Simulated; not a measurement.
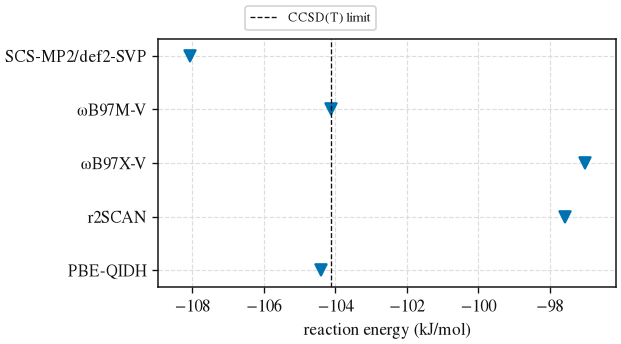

Electronic reaction energy of Si₂HCl₃F₂ (F[SiH](F)[Si](Cl)(Cl)Cl) + HBr (Br) → SiBrCl₃ (Cl[Si](Cl)(Cl)Br) + SiH₂F₂ (F[SiH2]F) (SMILES in brackets) at several levels (functionals in def2-TZVPP unless a basis is named), isolated molecules at PBE0-D4 triple-zeta geometries, minima by their frequencies, no zero-point or thermal terms. The line is frozen-core CCSD(T) at the basis limit (MP2 extrapolated from triple and quadruple zeta, plus CCSD(T) less MP2 in a smaller set). PBE-QIDH holds a correlation term that converges slowly with the basis, so part of the distance to the limit is basis error. No dispersion term is added to r2SCAN and PBE-QIDH. The distance of SCS-MP2/def2-SVP to the limit includes basis error. The limit lies 4.6 kJ/mol from CCSD(T)/def2-TZVPP, so the line itself is uncertain by a part of that.

Question: Which level comes closest to the line (CCSD(T) limit), and which misses most?

Answer: Closest ωB97M-V (−104.1 kJ/mol), against −104.1 kJ/mol; farthest ωB97X-V (−97.0 kJ/mol).

Question: What range do the values span, the line included?

Answer: From −108.1 kJ/mol (SCS-MP2/def2-SVP) to −97.0 kJ/mol (ωB97X-V).

Known limits of this run: no scalar relativity up to krypton; outer-core shells are correlated without core-valence functions, which makes the correlated values less sure.
